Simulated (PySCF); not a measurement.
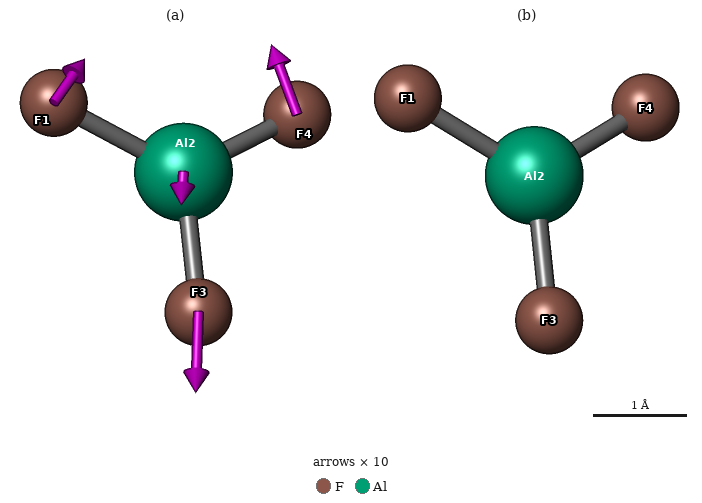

The structure of AlF3 before (left) and after (right) a relaxation, at one scale. The purple arrows give the displacements, magnified 10 times.

Style: ball-and-stick. Shown at a tilt.

The start comes from GFN2-xTB. Its atoms were then displaced at random by about 0.03 Å.

These are results of PBE0-D3(BJ)/def2-SVP geometry optimisation, gas phase in PySCF, not measurements. 

What changed between the two?

Answer. After 9 geometry steps the energy has fallen by 12.4 kJ/mol. The largest move after the best rigid fit is that of F3, 0.094 Å. Largest moves by element: F 0.094 Å, Al 0.038 Å. Among the contacts that change: Al2–F3 1.588 → 1.643 Å, Al2–F4 1.603 → 1.643 Å. Among the angles between lasting bonds that change: F1–Al2–F4 127.4° → 119.9°, F3–Al2–F4 115.9° → 120.1°, F1–Al2–F3 116.8° → 120.0°.

Timing: the PBE0-D3(BJ)/def2-SVP geometry optimisation behind this (4 atoms in its input) took 12 s of wall time on one thread of Intel Xeon Platinum 8259CL, with a peak memory of 0.26 GiB. The host was shared, so the time is rough.
